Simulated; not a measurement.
C$_{2}$H$_{8}$BrNSi (SMILES CC(N)[SiH2]Br)

Input file:

```
crystal:
  periodic: [false, false, false]
  atoms:
    - { symbol: C, position_ang: [-1.3761, 0.1199, -0.5649] }
    - { symbol: C, position_ang: [-0.0802, -0.378, -0.0912] }
    - { symbol: "N", position_ang: [-0.2689, -0.8666, 1.2776] }
    - { symbol: Si, position_ang: [1.4105, 0.9111, -0.2135] }
    - { symbol: Br, position_ang: [3.2185, -0.0915, 0.437] }
    - { symbol: H, position_ang: [-2.1963, -0.5969, -0.5357] }
    - { symbol: H, position_ang: [-1.3343, 0.5078, -1.6128] }
    - { symbol: H, position_ang: [-1.7296, 1.0286, 0.023] }
    - { symbol: H, position_ang: [0.2036, -1.2091, -0.6819] }
    - { symbol: H, position_ang: [0.6126, -1.3597, 1.61] }
    - { symbol: H, position_ang: [-0.9947, -1.5609, 1.3481] }
    - { symbol: H, position_ang: [1.5258, 1.3409, -1.6055] }
    - { symbol: H, position_ang: [1.0294, 2.1197, 0.6245] }
basis:
  gaussian: { orbitals: def2-SVP }
hamiltonian:
  xc: pbe0
relax:
  f_tol: 0.015
  max_steps: 40
output:
  orbitals: {}
```

Run with:

```sh
dft run input.yaml --threads 2 --pin off --max-ram 3072MiB --backend cpu --events-out ev --progress --plain --runs-dir out
```

The fields are those of the run's last geometry, not of the input's.

Theory: RKS PBE0/def2-SVP.

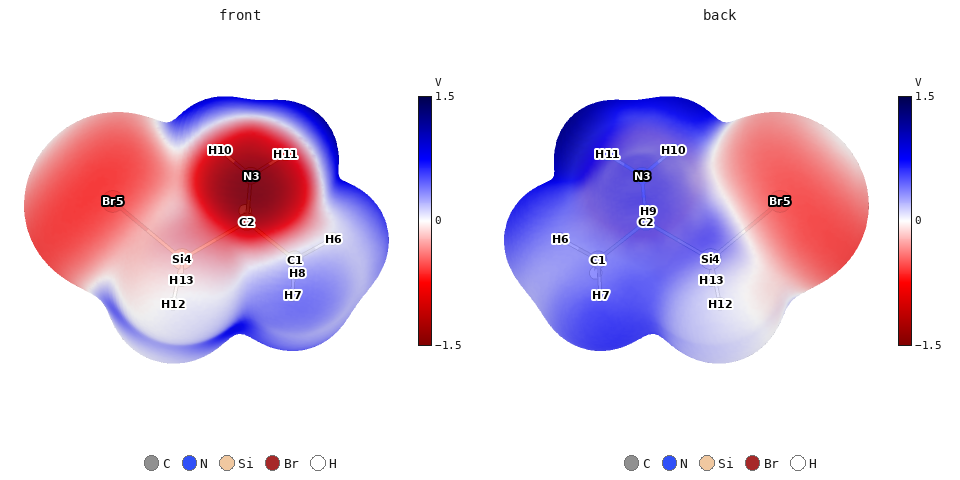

Figure 1. The molecular electrostatic potential painted on the density surface at 0.001 e/bohr³, seen from the front and from behind; the colour scale runs from red (negative) to blue (positive).

Q: Which sites attract a positive test charge, and which a negative one?

A: A positive charge is drawn to the negative regions and a negative charge to the positive ones. The most negative region (about −1.4 V) lies over N3, the most positive (about +1.2 V) over H11. N3 is a likely acceptor of a hydrogen bond.

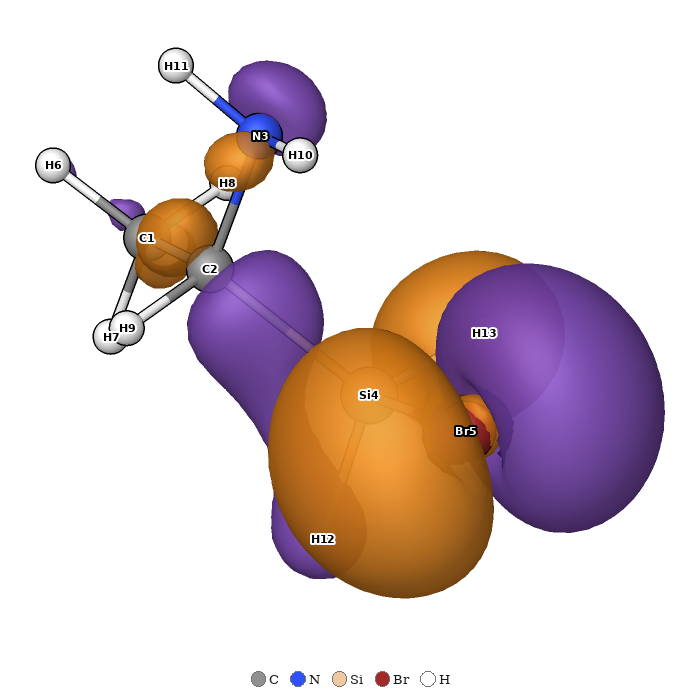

Figure 2. The HOMO−1 at ±0.1 Å⁻³ᐟ² (orange and purple are the two phases), seen at an oblique angle.

Q: Describe this orbital and give its energy.

A: Its weight (Hirshfeld) is mainly on Br5 (about 75 %), Si4 (about 10 %) and H13 (about 5 %); largely a lone pair of Br5. Its energy is −8.15 eV.

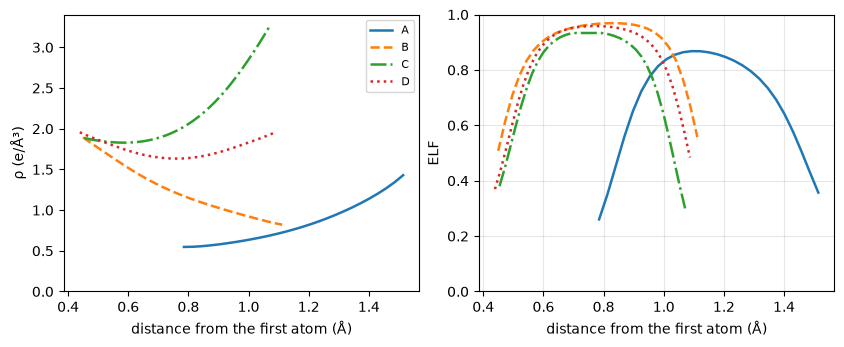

Figure 3. Electron density and ELF along straight lines between neighbouring atoms. The curves leave out the atomic cores.

Q: Which curve belongs to which contact (C–C, C–N, C–Si and Si–Br)? The first atom named is at distance zero.

A: Curve A: Si–Br (2.24 Å): the density is about 0.73 e/Å³ at the midpoint; the ELF peaks at about 0.85 between the atoms; a shared but strongly polarised pair. Curve B: C–Si (1.89 Å): the density is about 0.98 e/Å³ at the midpoint; the ELF peaks at about 0.95 between the atoms: localised, covalent bonding. Curve C: C–N (1.45 Å): ρ is about 1.9 e/Å³ halfway; the ELF peaks at about 0.95 between the atoms, as expected for localised, covalent bonding. Curve D: C–C (1.53 Å): the density is about 1.6 e/Å³ at the midpoint; the ELF peaks at about 0.95 between the atoms (a shared electron pair).

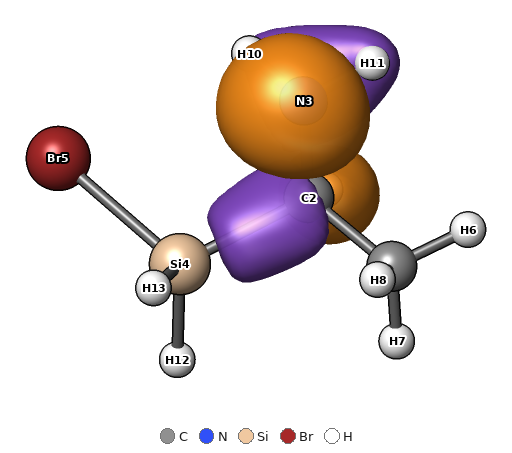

Figure 4. The HOMO at ±0.15 Å⁻³ᐟ² (orange and purple are the two phases), seen at a tilt.

Q: Where does this orbital lie, and at what energy?

A: It lies mainly on N3 (about 60 %), C2 (about 10 %) and H9 (about 10 %). Its energy is −6.85 eV.

The PBE0/def2-SVP relaxation behind this (13 atoms in its input) needed 35 s of wall time on 2 threads of Intel Xeon Platinum 8488C (Sapphire Rapids), with a peak memory of 0.37 GiB. The host was shared, and the program was a development build.
